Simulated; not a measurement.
**Run report: CH6ClNOSi, molecular dynamics (part 1 of 3)**

CH6ClNOSi, computed with RKS B3LYP-D4/cc-pVDZ.

It belongs to a series of runs on one base structure; here: dynamics from the highest image of the converged band.

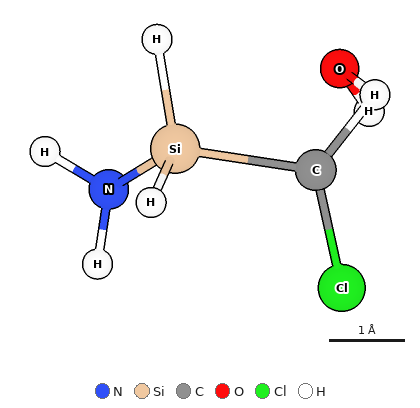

Figure 1. The input geometry (ball-and-stick view, seen at a tilt).

Input
```yaml
crystal:
  periodic: [false, false, false]
  atoms:
    - { symbol: "N", position_ang: [-1.540644, -0.075553, -0.758989] }
    - { symbol: Si, position_ang: [0.184034, -0.034992, -1.022751] }
    - { symbol: C, position_ang: [1.134971, 0.56488, 0.519951] }
    - { symbol: O, position_ang: [0.792605, -1.025379, 1.654099] }
    - { symbol: Cl, position_ang: [0.317124, 1.926378, 1.294607] }
    - { symbol: H, position_ang: [-2.05282, 0.803086, -0.768954] }
    - { symbol: H, position_ang: [-2.067399, -0.786543, -1.260448] }
    - { symbol: H, position_ang: [0.632986, -1.417718, -1.346901] }
    - { symbol: H, position_ang: [0.646463, 0.91979, -2.089456] }
    - { symbol: H, position_ang: [1.649327, -0.343529, 1.385741] }
    - { symbol: H, position_ang: [0.368652, -0.587316, 2.413803] }
basis:
  gaussian: { orbitals: cc-pVDZ }
hamiltonian:
  xc: b3lyp
  dispersion: d4
md:
  timestep: 0.5
  n_steps: 200
  ensemble: nve
  temperature: 100.0
  initial_velocities: maxwell_boltzmann
  seed: 4597
```

Run as:
```bash
dft run input.yaml --threads 2 --pin off --max-ram 3072MiB --backend cpu --events-out ev --progress --plain --runs-dir out
```

Output
```
Engine: dft, x86_64-unknown-linux-gnu
Functional definition: B3LYP
  parameter a0 = 0.2
  parameter ax = 0.72
  parameter ac = 0.81
  exchange = (1 - a0 - ax)*slater_x + ax*b88_x + a0*exact_x
  correlation = (1 - ac)*vwn_rpa_c + ac*lyp_c
1184 factors; integrals over basis functions are off by at most 3.4e-4 eV
mean field evaluation 1: about -25060.4588 eV, gradient 7.0e1 eV
mean field evaluation 2: about -25032.9989 eV, gradient 1.3e2 eV
mean field evaluation 4: about -25069.9521 eV, gradient 1.0e1 eV
mean field evaluation 8: about -25070.2181 eV, gradient 4.9e-1 eV
mean field evaluation 16: about -25070.2188 eV, gradient 1.1e-4 eV
mean field -25070.21875921 eV, -921.3135461964 hartree, gradient 2.7e-5 eV, S^2 0.000000; 0 other end points of the search recorded, 0 dependent functions left out
the calculation of the forces begins
reference -25070.21902749 eV, -921.3135560554 hartree; 29, 29 occupied and 79, 79 virtual orbitals, 1184 factors
md step     0: t =     0.00 fs  T =   100.0 K  F+E_penalty+E_count = -25070.63138019 eV  E_kin = 0.116334 eV  conserved = -25070.51504619 eV  (29 SCF iters)
these checks for a lower state are left out or cut short: starts, cluster_reference, orbital_swaps, neighbouring_geometries, increment
1184 factors; integrals over basis functions are off by at most 3.3e-4 eV
mean field -25070.21650777 eV, -921.3134634575 hartree, gradient 1.2e-5 eV, S^2 0.000000; 0 other end points of the search recorded, 0 dependent functions left out
the calculation of the forces begins
reference -25070.21677546 eV, -921.3134732951 hartree; 29, 29 occupied and 79, 79 virtual orbitals, 1184 factors
md step     1: t =     0.50 fs  T =    98.1 K  F+E_penalty+E_count = -25070.62911969 eV  E_kin = 0.114115 eV  conserved = -25070.51500503 eV  (27 SCF iters)
[... from here on the SCF iterations and repeated set-up lines of each step are left out, up to the last step ...]
md step     2: t =     1.00 fs  T =    93.2 K  F+E_penalty+E_count = -25070.62324319 eV  E_kin = 0.108367 eV  conserved = -25070.51487625 eV  (27 SCF iters)
md step     3: t =     1.50 fs  T =    86.9 K  F+E_penalty+E_count = -25070.61577870 eV  E_kin = 0.101064 eV  conserved = -25070.51471510 eV  (27 SCF iters)
md step     4: t =     2.00 fs  T =    81.3 K  F+E_penalty+E_count = -25070.60923221 eV  E_kin = 0.094633 eV  conserved = -25070.51459913 eV  (27 SCF iters)
md step     5: t =     2.50 fs  T =    78.1 K  F+E_penalty+E_count = -25070.60539971 eV  E_kin = 0.090815 eV  conserved = -25070.51458463 eV  (26 SCF iters)
md step     6: t =     3.00 fs  T =    77.2 K  F+E_penalty+E_count = -25070.60451449 eV  E_kin = 0.089844 eV  conserved = -25070.51467051 eV  (27 SCF iters)
md step     7: t =     3.50 fs  T =    77.8 K  F+E_penalty+E_count = -25070.60526293 eV  E_kin = 0.090463 eV  conserved = -25070.51479981 eV  (27 SCF iters)
md step     8: t =     4.00 fs  T =    78.0 K  F+E_penalty+E_count = -25070.60564335 eV  E_kin = 0.090745 eV  conserved = -25070.51489797 eV  (27 SCF iters)
md step     9: t =     4.50 fs  T =    76.7 K  F+E_penalty+E_count = -25070.60410585 eV  E_kin = 0.089190 eV  conserved = -25070.51491598 eV  (28 SCF iters)
md step    10: t =     5.00 fs  T =    73.5 K  F+E_penalty+E_count = -25070.60032200 eV  E_kin = 0.085472 eV  conserved = -25070.51484998 eV  (29 SCF iters)
md step    11: t =     5.50 fs  T =    69.2 K  F+E_penalty+E_count = -25070.59527054 eV  E_kin = 0.080538 eV  conserved = -25070.51473296 eV  (27 SCF iters)
md step    12: t =     6.00 fs  T =    65.4 K  F+E_penalty+E_count = -25070.59074414 eV  E_kin = 0.076131 eV  conserved = -25070.51461273 eV  (27 SCF iters)
md step    13: t =     6.50 fs  T =    63.7 K  F+E_penalty+E_count = -25070.58860633 eV  E_kin = 0.074075 eV  conserved = -25070.51453131 eV  (26 SCF iters)
md step    14: t =     7.00 fs  T =    65.0 K  F+E_penalty+E_count = -25070.59012430 eV  E_kin = 0.075612 eV  conserved = -25070.51451224 eV  (26 SCF iters)
md step    15: t =     7.50 fs  T =    69.7 K  F+E_penalty+E_count = -25070.59558891 eV  E_kin = 0.081034 eV  conserved = -25070.51455539 eV  (32 SCF iters)
md step    16: t =     8.00 fs  T =    77.1 K  F+E_penalty+E_count = -25070.60431126 eV  E_kin = 0.089673 eV  conserved = -25070.51463809 eV  (31 SCF iters)
md step    17: t =     8.50 fs  T =    86.2 K  F+E_penalty+E_count = -25070.61498828 eV  E_kin = 0.100268 eV  conserved = -25070.51471984 eV  (31 SCF iters)
md step    18: t =     9.00 fs  T =    95.9 K  F+E_penalty+E_count = -25070.62635043 eV  E_kin = 0.111597 eV  conserved = -25070.51475310 eV  (31 SCF iters)
md step    19: t =     9.50 fs  T =   105.9 K  F+E_penalty+E_count = -25070.63791009 eV  E_kin = 0.123209 eV  conserved = -25070.51470090 eV  (31 SCF iters)
md step    20: t =    10.00 fs  T =   116.9 K  F+E_penalty+E_count = -25070.65053220 eV  E_kin = 0.135976 eV  conserved = -25070.51455666 eV  (29 SCF iters)
md step    21: t =    10.50 fs  T =   130.8 K  F+E_penalty+E_count = -25070.66652279 eV  E_kin = 0.152166 eV  conserved = -25070.51435630 eV  (31 SCF iters)
md step    22: t =    11.00 fs  T =   150.3 K  F+E_penalty+E_count = -25070.68906828 eV  E_kin = 0.174901 eV  conserved = -25070.51416763 eV  (31 SCF iters)
md step    23: t =    11.50 fs  T =   178.0 K  F+E_penalty+E_count = -25070.72118713 eV  E_kin = 0.207127 eV  conserved = -25070.51406062 eV  (32 SCF iters)
md step    24: t =    12.00 fs  T =   215.4 K  F+E_penalty+E_count = -25070.76467894 eV  E_kin = 0.250610 eV  conserved = -25070.51406874 eV  (33 SCF iters)
md step    25: t =    12.50 fs  T =   262.6 K  F+E_penalty+E_count = -25070.81964437 eV  E_kin = 0.305473 eV  conserved = -25070.51417111 eV  (32 SCF iters, 3 dispersion substeps)
md step    26: t =    13.00 fs  T =   318.5 K  F+E_penalty+E_count = -25070.88484429 eV  E_kin = 0.370540 eV  conserved = -25070.51430393 eV  (32 SCF iters, 3 dispersion substeps)
md step    27: t =    13.50 fs  T =   381.9 K  F+E_penalty+E_count = -25070.95865163 eV  E_kin = 0.444252 eV  conserved = -25070.51439954 eV  (32 SCF iters, 3 dispersion substeps)
md step    28: t =    14.00 fs  T =   451.9 K  F+E_penalty+E_count = -25071.04008419 eV  E_kin = 0.525675 eV  conserved = -25070.51440962 eV  (32 SCF iters, 3 dispersion substeps)
md step    29: t =    14.50 fs  T =   528.8 K  F+E_penalty+E_count = -25071.12950184 eV  E_kin = 0.615182 eV  conserved = -25070.51431948 eV  (31 SCF iters, 3 dispersion substeps)
md step    30: t =    15.00 fs  T =   614.2 K  F+E_penalty+E_count = -25071.22873955 eV  E_kin = 0.714575 eV  conserved = -25070.51416459 eV  (30 SCF iters, 3 dispersion substeps)
md step    31: t =    15.50 fs  T =   710.4 K  F+E_penalty+E_count = -25071.34046847 eV  E_kin = 0.826416 eV  conserved = -25070.51405200 eV  (31 SCF iters, 3 dispersion substeps)
md step    32: t =    16.00 fs  T =   818.7 K  F+E_penalty+E_count = -25071.46660094 eV  E_kin = 0.952453 eV  conserved = -25070.51414840 eV  (31 SCF iters, 3 dispersion substeps)
md step    33: t =    16.50 fs  T =   938.2 K  F+E_penalty+E_count = -25071.60604114 eV  E_kin = 1.091448 eV  conserved = -25070.51459321 eV  (30 SCF iters, 3 dispersion substeps)
md step    34: t =    17.00 fs  T =  1063.8 K  F+E_penalty+E_count = -25071.75298572 eV  E_kin = 1.237599 eV  conserved = -25070.51538634 eV  (30 SCF iters, 3 dispersion substeps)
md step    35: t =    17.50 fs  T =  1187.0 K  F+E_penalty+E_count = -25071.89723287 eV  E_kin = 1.380890 eV  conserved = -25070.51634335 eV  (31 SCF iters, 3 dispersion substeps)
md step    36: t =    18.00 fs  T =  1297.7 K  F+E_penalty+E_count = -25072.02689166 eV  E_kin = 1.509698 eV  conserved = -25070.51719388 eV  (31 SCF iters, 3 dispersion substeps)
md step    37: t =    18.50 fs  T =  1387.7 K  F+E_penalty+E_count = -25072.13212565 eV  E_kin = 1.614402 eV  conserved = -25070.51772342 eV  (30 SCF iters, 3 dispersion substeps)
md step    38: t =    19.00 fs  T =  1452.8 K  F+E_penalty+E_count = -25072.20797217 eV  E_kin = 1.690109 eV  conserved = -25070.51786270 eV  (30 SCF iters, 3 dispersion substeps)
md step    39: t =    19.50 fs  T =  1493.5 K  F+E_penalty+E_count = -25072.25508690 eV  E_kin = 1.737406 eV  conserved = -25070.51768066 eV  (30 SCF iters, 3 dispersion substeps)
md step    40: t =    20.00 fs  T =  1513.9 K  F+E_penalty+E_count = -25072.27853075 eV  E_kin = 1.761206 eV  conserved = -25070.51732478 eV  (31 SCF iters, 3 dispersion substeps)
md step    41: t =    20.50 fs  T =  1520.2 K  F+E_penalty+E_count = -25072.28546910 eV  E_kin = 1.768514 eV  conserved = -25070.51695557 eV  (31 SCF iters, 3 dispersion substeps)
md step    42: t =    21.00 fs  T =  1518.1 K  F+E_penalty+E_count = -25072.28278951 eV  E_kin = 1.766112 eV  conserved = -25070.51667791 eV  (30 SCF iters, 3 dispersion substeps)
md step    43: t =    21.50 fs  T =  1512.1 K  F+E_penalty+E_count = -25072.27555600 eV  E_kin = 1.759036 eV  conserved = -25070.51651968 eV  (31 SCF iters, 3 dispersion substeps)
md step    44: t =    22.00 fs  T =  1504.5 K  F+E_penalty+E_count = -25072.26667284 eV  E_kin = 1.750231 eV  conserved = -25070.51644140 eV  (31 SCF iters, 3 dispersion substeps)
md step    45: t =    22.50 fs  T =  1496.7 K  F+E_penalty+E_count = -25072.25755956 eV  E_kin = 1.741180 eV  conserved = -25070.51637971 eV  (31 SCF iters, 3 dispersion substeps)
md step    46: t =    23.00 fs  T =  1489.6 K  F+E_penalty+E_count = -25072.24918377 eV  E_kin = 1.732890 eV  conserved = -25070.51629337 eV  (30 SCF iters, 3 dispersion substeps)
md step    47: t =    23.50 fs  T =  1484.2 K  F+E_penalty+E_count = -25072.24276590 eV  E_kin = 1.726584 eV  conserved = -25070.51618213 eV  (31 SCF iters, 3 dispersion substeps)
md step    48: t =    24.00 fs  T =  1481.7 K  F+E_penalty+E_count = -25072.23984786 eV  E_kin = 1.723768 eV  conserved = -25070.51608004 eV  (30 SCF iters, 3 dispersion substeps)
md step    49: t =    24.50 fs  T =  1483.5 K  F+E_penalty+E_count = -25072.24182932 eV  E_kin = 1.725799 eV  conserved = -25070.51603070 eV  (30 SCF iters, 3 dispersion substeps)
md step    50: t =    25.00 fs  T =  1489.9 K  F+E_penalty+E_count = -25072.24931555 eV  E_kin = 1.733243 eV  conserved = -25070.51607282 eV  (30 SCF iters, 3 dispersion substeps)
md step    51: t =    25.50 fs  T =  1500.3 K  F+E_penalty+E_count = -25072.26159535 eV  E_kin = 1.745370 eV  conserved = -25070.51622508 eV  (29 SCF iters, 3 dispersion substeps)
md step    52: t =    26.00 fs  T =  1512.8 K  F+E_penalty+E_count = -25072.27643096 eV  E_kin = 1.759941 eV  conserved = -25070.51648975 eV  (29 SCF iters, 3 dispersion substeps)
md step    53: t =    26.50 fs  T =  1524.2 K  F+E_penalty+E_count = -25072.29001665 eV  E_kin = 1.773159 eV  conserved = -25070.51685780 eV  (29 SCF iters, 3 dispersion substeps)
md step    54: t =    27.00 fs  T =  1529.8 K  F+E_penalty+E_count = -25072.29701281 eV  E_kin = 1.779708 eV  conserved = -25070.51730484 eV  (29 SCF iters, 3 dispersion substeps)
md step    55: t =    27.50 fs  T =  1524.2 K  F+E_penalty+E_count = -25072.29094418 eV  E_kin = 1.773170 eV  conserved = -25070.51777434 eV  (30 SCF iters, 3 dispersion substeps)
md step    56: t =    28.00 fs  T =  1501.9 K  F+E_penalty+E_count = -25072.26532133 eV  E_kin = 1.747172 eV  conserved = -25070.51814893 eV  (29 SCF iters, 3 dispersion substeps)
md step    57: t =    28.50 fs  T =  1459.2 K  F+E_penalty+E_count = -25072.21575522 eV  E_kin = 1.697530 eV  conserved = -25070.51822555 eV  (29 SCF iters, 3 dispersion substeps)
md step    58: t =    29.00 fs  T =  1397.3 K  F+E_penalty+E_count = -25072.14327442 eV  E_kin = 1.625539 eV  conserved = -25070.51773569 eV  (30 SCF iters, 3 dispersion substeps)
md step    59: t =    29.50 fs  T =  1325.3 K  F+E_penalty+E_count = -25072.05829436 eV  E_kin = 1.541780 eV  conserved = -25070.51651456 eV  (28 SCF iters, 3 dispersion substeps)
md step    60: t =    30.00 fs  T =  1261.6 K  F+E_penalty+E_count = -25071.98246046 eV  E_kin = 1.467618 eV  conserved = -25070.51484209 eV  (29 SCF iters, 3 dispersion substeps)
md step    61: t =    30.50 fs  T =  1229.1 K  F+E_penalty+E_count = -25071.94349180 eV  E_kin = 1.429859 eV  conserved = -25070.51363271 eV  (27 SCF iters, 3 dispersion substeps)
md step    62: t =    31.00 fs  T =  1244.0 K  F+E_penalty+E_count = -25071.96115837 eV  E_kin = 1.447247 eV  conserved = -25070.51391103 eV  (26 SCF iters, 3 dispersion substeps)
md step    63: t =    31.50 fs  T =  1303.9 K  F+E_penalty+E_count = -25072.03264420 eV  E_kin = 1.516861 eV  conserved = -25070.51578294 eV  (27 SCF iters, 3 dispersion substeps)
md step    64: t =    32.00 fs  T =  1386.9 K  F+E_penalty+E_count = -25072.13155087 eV  E_kin = 1.613383 eV  conserved = -25070.51816833 eV  (30 SCF iters, 3 dispersion substeps)
md step    65: t =    32.50 fs  T =  1464.7 K  F+E_penalty+E_count = -25072.22371382 eV  E_kin = 1.703958 eV  conserved = -25070.51975570 eV  (29 SCF iters, 3 dispersion substeps)
md step    66: t =    33.00 fs  T =  1518.3 K  F+E_penalty+E_count = -25072.28634698 eV  E_kin = 1.766351 eV  conserved = -25070.51999627 eV  (30 SCF iters, 3 dispersion substeps)
md step    67: t =    33.50 fs  T =  1544.9 K  F+E_penalty+E_count = -25072.31639345 eV  E_kin = 1.797210 eV  conserved = -25070.51918354 eV  (30 SCF iters, 3 dispersion substeps)
md step    68: t =    34.00 fs  T =  1554.6 K  F+E_penalty+E_count = -25072.32644730 eV  E_kin = 1.808474 eV  conserved = -25070.51797367 eV  (30 SCF iters, 3 dispersion substeps)
md step    69: t =    34.50 fs  T =  1562.8 K  F+E_penalty+E_count = -25072.33498379 eV  E_kin = 1.818022 eV  conserved = -25070.51696138 eV  (29 SCF iters, 3 dispersion substeps)
md step    70: t =    35.00 fs  T =  1582.3 K  F+E_penalty+E_count = -25072.35727362 eV  E_kin = 1.840775 eV  conserved = -25070.51649828 eV  (29 SCF iters, 3 dispersion substeps)
md step    71: t =    35.50 fs  T =  1618.8 K  F+E_penalty+E_count = -25072.39989840 eV  E_kin = 1.883241 eV  conserved = -25070.51665753 eV  (29 SCF iters, 3 dispersion substeps)
md step    72: t =    36.00 fs  T =  1669.5 K  F+E_penalty+E_count = -25072.45946354 eV  E_kin = 1.942187 eV  conserved = -25070.51727637 eV  (26 SCF iters, 3 dispersion substeps)
md step    73: t =    36.50 fs  T =  1725.2 K  F+E_penalty+E_count = -25072.52508529 eV  E_kin = 2.007018 eV  conserved = -25070.51806697 eV  (26 SCF iters, 3 dispersion substeps)
md step    74: t =    37.00 fs  T =  1774.5 K  F+E_penalty+E_count = -25072.58314323 eV  E_kin = 2.064396 eV  conserved = -25070.51874692 eV  (26 SCF iters, 3 dispersion substeps)
md step    75: t =    37.50 fs  T =  1807.4 K  F+E_penalty+E_count = -25072.62169831 eV  E_kin = 2.102572 eV  conserved = -25070.51912622 eV  (26 SCF iters, 3 dispersion substeps)
md step    76: t =    38.00 fs  T =  1817.2 K  F+E_penalty+E_count = -25072.63311507 eV  E_kin = 2.113989 eV  conserved = -25070.51912583 eV  (27 SCF iters, 3 dispersion substeps)
md step    77: t =    38.50 fs  T =  1802.1 K  F+E_penalty+E_count = -25072.61527869 eV  E_kin = 2.096505 eV  conserved = -25070.51877362 eV  (26 SCF iters, 3 dispersion substeps)
md step    78: t =    39.00 fs  T =  1765.1 K  F+E_penalty+E_count = -25072.57159304 eV  E_kin = 2.053415 eV  conserved = -25070.51817813 eV  (26 SCF iters, 3 dispersion substeps)
md step    79: t =    39.50 fs  T =  1712.5 K  F+E_penalty+E_count = -25072.50963765 eV  E_kin = 1.992176 eV  conserved = -25070.51746153 eV  (29 SCF iters, 3 dispersion substeps)
md step    80: t =    40.00 fs  T =  1652.6 K  F+E_penalty+E_count = -25072.43928378 eV  E_kin = 1.922575 eV  conserved = -25070.51670878 eV  (28 SCF iters, 3 dispersion substeps)
md step    81: t =    40.50 fs  T =  1594.9 K  F+E_penalty+E_count = -25072.37132283 eV  E_kin = 1.855359 eV  conserved = -25070.51596410 eV  (29 SCF iters, 3 dispersion substeps)
md step    82: t =    41.00 fs  T =  1548.7 K  F+E_penalty+E_count = -25072.31690418 eV  E_kin = 1.801632 eV  conserved = -25070.51527180 eV  (29 SCF iters, 3 dispersion substeps)
md step    83: t =    41.50 fs  T =  1523.4 K  F+E_penalty+E_count = -25072.28693215 eV  E_kin = 1.772174 eV  conserved = -25070.51475768 eV  (30 SCF iters, 3 dispersion substeps)
md step    84: t =    42.00 fs  T =  1525.7 K  F+E_penalty+E_count = -25072.28954532 eV  E_kin = 1.774900 eV  conserved = -25070.51464482 eV  (30 SCF iters, 3 dispersion substeps)
md step    85: t =    42.50 fs  T =  1557.2 K  F+E_penalty+E_count = -25072.32678508 eV  E_kin = 1.811589 eV  conserved = -25070.51519570 eV  (28 SCF iters, 3 dispersion substeps)
md step    86: t =    43.00 fs  T =  1611.8 K  F+E_penalty+E_count = -25072.39189649 eV  E_kin = 1.875039 eV  conserved = -25070.51685723 eV  (30 SCF iters, 3 dispersion substeps)
md step    87: t =    43.50 fs  T =  1669.1 K  F+E_penalty+E_count = -25072.46194873 eV  E_kin = 1.941789 eV  conserved = -25070.52015988 eV  (29 SCF iters, 3 dispersion substeps)
md step    88: t =    44.00 fs  T =  1689.7 K  F+E_penalty+E_count = -25072.49088419 eV  E_kin = 1.965738 eV  conserved = -25070.52514653 eV  (31 SCF iters, 3 dispersion substeps)
md step    89: t =    44.50 fs  T =  1618.9 K  F+E_penalty+E_count = -25072.41345364 eV  E_kin = 1.883387 eV  conserved = -25070.53006624 eV  (31 SCF iters, 3 dispersion substeps)
md step    90: t =    45.00 fs  T =  1416.1 K  F+E_penalty+E_count = -25072.17707952 eV  E_kin = 1.647431 eV  conserved = -25070.52964805 eV  (31 SCF iters, 3 dispersion substeps)
md step    91: t =    45.50 fs  T =  1118.7 K  F+E_penalty+E_count = -25071.81954468 eV  E_kin = 1.301392 eV  conserved = -25070.51815234 eV  (29 SCF iters, 3 dispersion substeps)
md step    92: t =    46.00 fs  T =   886.3 K  F+E_penalty+E_count = -25071.53366296 eV  E_kin = 1.031093 eV  conserved = -25070.50256983 eV  (30 SCF iters, 3 dispersion substeps)
md step    93: t =    46.50 fs  T =   896.8 K  F+E_penalty+E_count = -25071.54630859 eV  E_kin = 1.043331 eV  conserved = -25070.50297788 eV  (29 SCF iters, 3 dispersion substeps)
md step    94: t =    47.00 fs  T =  1144.0 K  F+E_penalty+E_count = -25071.85030032 eV  E_kin = 1.330916 eV  conserved = -25070.51938417 eV  (30 SCF iters, 3 dispersion substeps)
md step    95: t =    47.50 fs  T =  1439.4 K  F+E_penalty+E_count = -25072.20583657 eV  E_kin = 1.674470 eV  conserved = -25070.53136623 eV  (30 SCF iters, 3 dispersion substeps)
md step    96: t =    48.00 fs  T =  1617.3 K  F+E_penalty+E_count = -25072.41319564 eV  E_kin = 1.881473 eV  conserved = -25070.53172308 eV  (30 SCF iters, 3 dispersion substeps)
md step    97: t =    48.50 fs  T =  1640.7 K  F+E_penalty+E_count = -25072.43520910 eV  E_kin = 1.908724 eV  conserved = -25070.52648493 eV  (30 SCF iters, 3 dispersion substeps)
md step    98: t =    49.00 fs  T =  1553.6 K  F+E_penalty+E_count = -25072.32858835 eV  E_kin = 1.807400 eV  conserved = -25070.52118839 eV  (30 SCF iters, 3 dispersion substeps)
md step    99: t =    49.50 fs  T =  1413.7 K  F+E_penalty+E_count = -25072.16226949 eV  E_kin = 1.644665 eV  conserved = -25070.51760455 eV  (29 SCF iters, 3 dispersion substeps)
md step   100: t =    50.00 fs  T =  1263.0 K  F+E_penalty+E_count = -25071.98489979 eV  E_kin = 1.469356 eV  conserved = -25070.51554334 eV  (29 SCF iters, 3 dispersion substeps)
md step   101: t =    50.50 fs  T =  1127.0 K  F+E_penalty+E_count = -25071.82557678 eV  E_kin = 1.311100 eV  conserved = -25070.51447719 eV  (30 SCF iters, 3 dispersion substeps)
md step   102: t =    51.00 fs  T =  1020.1 K  F+E_penalty+E_count = -25071.70073098 eV  E_kin = 1.186682 eV  conserved = -25070.51404928 eV  (30 SCF iters, 3 dispersion substeps)
md step   103: t =    51.50 fs  T =   947.2 K  F+E_penalty+E_count = -25071.61586140 eV  E_kin = 1.101955 eV  conserved = -25070.51390603 eV  (29 SCF iters, 3 dispersion substeps)
md step   104: t =    52.00 fs  T =   908.9 K  F+E_penalty+E_count = -25071.57124495 eV  E_kin = 1.057404 eV  conserved = -25070.51384051 eV  (30 SCF iters, 3 dispersion substeps)
```

Timing: the B3LYP-D4/cc-pVDZ dynamics run behind this (11 atoms in its input) took 5.9 min of wall time on 2 threads of Intel Xeon 6975P-C (Granite Rapids), with a peak memory of 0.27 GiB. The host was shared with other jobs. The program was a development build.
